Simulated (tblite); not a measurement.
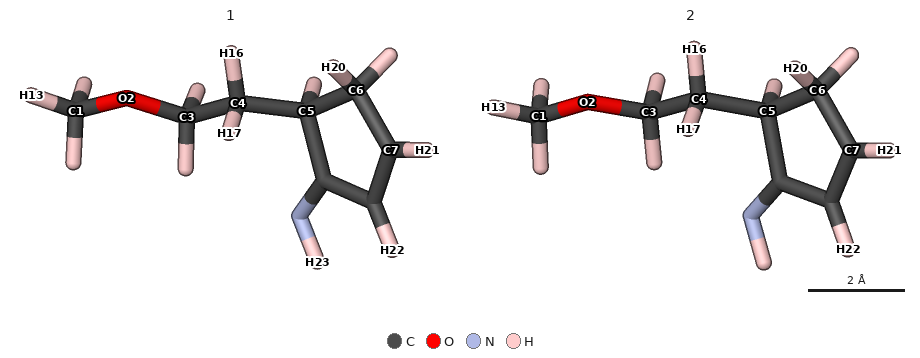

Two geometries of C₈H₁₃NO, drawn at one scale. One is the start of a relaxation, the other its converged end. A stick model, seen at a tilt.

Level of theory: GFN2-xTB geometry optimisation, gas phase in tblite 0.8.0. 

> Which one is relaxed?

Structure 2 is the relaxed one. The largest move after the best rigid fit is that of an H atom, 0.28 Å. Largest moves by element: H 0.28 Å, N 0.19 Å, C 0.13 Å, O 0.08 Å. Near-neighbour distances that change, for instance: C–O 1.428 → 1.402 Å, C–N 1.284 → 1.264 Å, C–H 1.108 → 1.091 Å, C–C 1.519 → 1.533 Å. Bond angles that change, for instance: C–C–C 105.3° → 110.6°, C–C–N 124.4° → 129.6°, C–C–C 112.5° → 107.7°. The energy falls by 0.178 eV in 84 geometry steps.

Timing: the GFN2-xTB geometry optimisation behind this (23 atoms in its input) took 5.8 s of wall time on one thread of Intel Xeon at 2.5 GHz, with a peak memory of 0.18 GiB. The host was shared, so the time is rough.
